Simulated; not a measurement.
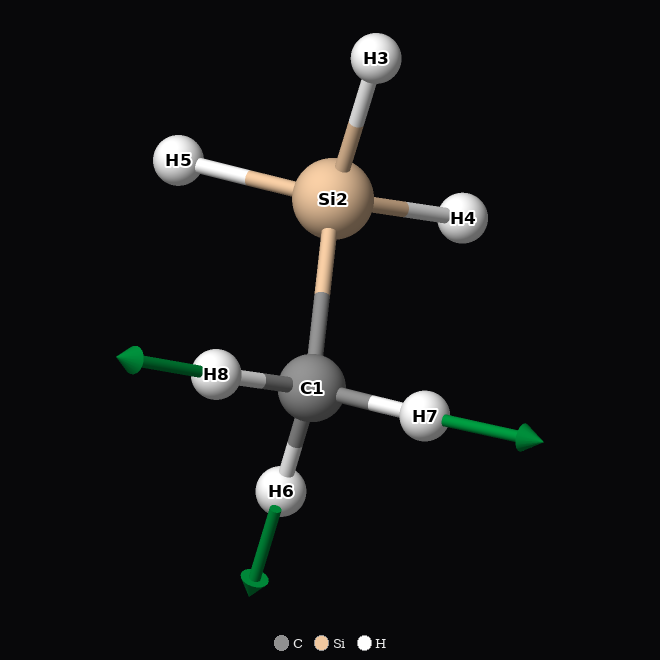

The arrows show one normal mode. Harmonic vibrations computed with RKS PBE0-D4/def2-TZVP at a stationary point of the same level.

### Describe the motion.

Mostly in-phase stretching of 3 C–H bonds.

### Estimate its harmonic wavenumber.

3055 cm⁻¹; it is mode 16 of 18 counted from the lowest.

Cost: the PBE0-D4/def2-TZVP vibrational analysis behind this (8 atoms in its input) needed 45 s (wall time) on 4 threads of Intel Xeon at 2.5 GHz. The host was shared, and the program was a development build.
